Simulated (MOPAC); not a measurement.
## Run report: BClF, single-point calculation

The run: single-point calculation of BClF, multiplicity 2, SMILES F[B]Cl. Method and program: AM1, ROHF (MOPAC 23.2.5).

The geometry was optimised with AM1.

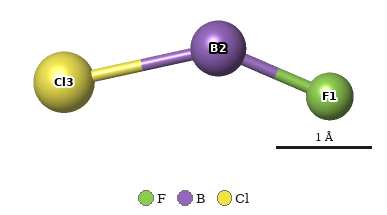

Fig. 1: The input geometry (ball-and-stick view, seen at a tilt; atoms are numbered from 1 in the order of the input). Bond lengths as drawn: B–Cl 1.69 Å and B–F 1.28 Å.

**The input (job.mop)**
```
AM1 RHF OPEN(1,1) DOUBLET 1SCF AUX(PRECISION=6) T=10M THREADS=1
BClF, AM1

F      0.488051 +1     1.210966 +1     0.377747 +1
B     -0.213371 +1     0.245885 +1    -0.090586 +1
Cl    -0.199511 +1    -1.438922 +1    -0.251998 +1
```

Run on 1 thread of Arm Neoverse V1, 24 GiB of memory available, shared host.

Command:
```bash
mopac job.mop
```

**Log**
```
MOPAC v23.2.5
AM1 CALCULATION RESULTS

 *  AM1        - The AM1 Hamiltonian to be used
 *  DOUBLET    - SPIN STATE DEFINED AS A DOUBLET
 *  RHF        - RESTRICTED HARTREE-FOCK CALCULATION
 *  OPEN(M,N)  - THERE ARE 1 ELECTRONS IN 1 LEVELS
 *  1SCF       - DO 1 SCF AND THEN STOP
 *  THREADS=1  - MULTI-THREADING NOT USED
 *  AUX        - OUTPUT AUXILIARY INFORMATION
AM1 RHF OPEN(1,1) DOUBLET 1SCF AUX(PRECISION=6) T=10M THREADS=1
 BClF, AM1

   ATOM   CHEMICAL          X               Y               Z
  NUMBER   SYMBOL      (ANGSTROMS)     (ANGSTROMS)     (ANGSTROMS)

     1       F          0.48805100  *   1.21096600  *   0.37774700  *
     2       B         -0.21337100  *   0.24588500  *  -0.09058600  *
     3      Cl         -0.19951100  *  -1.43892200  *  -0.25199800  *

          CARTESIAN COORDINATES

    NO.       ATOM           X           Y           Z

     1         F          0.4881      1.2110      0.3777
     2         B         -0.2134      0.2459     -0.0906
     3        Cl         -0.1995     -1.4389     -0.2520

           Empirical Formula: F B Cl  =     3 atoms

      MOLECULAR POINT GROUP   :   Cs

 DOUBLET STATE CALCULATION

      THERE ARE    8 DOUBLY FILLED LEVELS

      RHF CALCULATION, NO. OF DOUBLY OCCUPIED LEVELS = 8

                       NO. OF SINGLY OCCUPIED LEVELS =    1

 -------------------------------------------------------------------------------
 AM1 RHF OPEN(1,1) DOUBLET 1SCF AUX(PRECISION=6) T=10M THREADS=1
 BClF, AM1

     1SCF WAS SPECIFIED, SO BFGS WAS NOT USED
     SCF FIELD WAS ACHIEVED

                              AM1 CALCULATION

          FINAL HEAT OF FORMATION =        -85.10497 KCAL/MOL =    -356.07920 KJ/MOL

          COSMO AREA              =         82.29 SQUARE ANGSTROMS
          COSMO VOLUME            =         64.66 CUBIC ANGSTROMS

          IONIZATION POTENTIAL    =          9.196681 EV          STATE:   1 DOUBLET A'
          HOMO (SOMO) LUMO (EV)   =      -12.521 ( -4.746)  1.699
          NO. OF FILLED LEVELS    =          8
          AND NO. OF OPEN LEVELS  =          1
          MOLECULAR WEIGHT        =         65.2614         POINT GROUP:  Cs

          MOLECULAR DIMENSIONS (Angstroms)

            Atom       Atom       Distance
           Cl     3    F     1     2.80913
            B     2   Cl     3     0.48336
           Cl     3    F     1     0.00000

          SCF CALCULATIONS        =          1

          WALL-CLOCK TIME         =      0.008 SECONDS
          COMPUTATION TIME        =      0.007 SECONDS

   ATOM   CHEMICAL          X               Y               Z
  NUMBER   SYMBOL      (ANGSTROMS)     (ANGSTROMS)     (ANGSTROMS)

     1       F          0.48805100  *   1.21096600  *   0.37774700  *
     2       B         -0.21337100  *   0.24588500  *  -0.09058600  *
     3      Cl         -0.19951100  *  -1.43892200  *  -0.25199800  *

                             CARTESIAN COORDINATES

   1    F        0.488051000     1.210966000     0.377747000
   2    B       -0.213371000     0.245885000    -0.090586000
   3   Cl       -0.199511000    -1.438922000    -0.251998000

           Empirical Formula: F B Cl  =     3 atoms

      MOLECULAR POINT GROUP   :   Cs

                  EIGENVALUES
 -51.52246 -37.23103 -21.75012 -17.28422 -16.83448 -16.17019 -12.54061 -12.52085
  -4.74639   1.69910   2.44171   6.26927

              NET ATOMIC CHARGES AND DIPOLE CONTRIBUTIONS

  ATOM NO.   TYPE          CHARGE      No. of ELECS.   s-Pop       p-Pop
    1          F          -0.095001        7.0950     1.87082     5.22418
    2          B           0.212381        2.7876     1.50275     1.28487
    3         Cl          -0.117380        7.1174     1.98136     5.13602
 DIPOLE           X         Y         Z       TOTAL
 POINT-CHG.    -0.328     0.510    -0.123     0.618
 HYBRID         0.588     0.261     0.338     0.727
 SUM            0.261     0.770     0.215     0.841

          ATOMIC ORBITAL ELECTRON POPULATIONS

     Atom    s        px        py        pz
    1  F   1.87082   1.74746   1.68637   1.79036
    2  B   1.50275   0.41882   0.54685   0.31920
    3 Cl   1.98136   1.91614   1.31656   1.90332

 *                    *
 * JOB ENDED NORMALLY *
 *                    *

 TOTAL JOB TIME:             0.02 SECONDS

 == MOPAC DONE ==
```

**Summary**

| quantity | value |
| --- | --- |
| outcome | converged |
| heat of formation | −85.10 kcal/mol |
| basis functions | 12 |
| dipole moment | 0.84 D |
| peak memory | 0.072 GiB |

MOPAC's energies along a path are heats of formation.
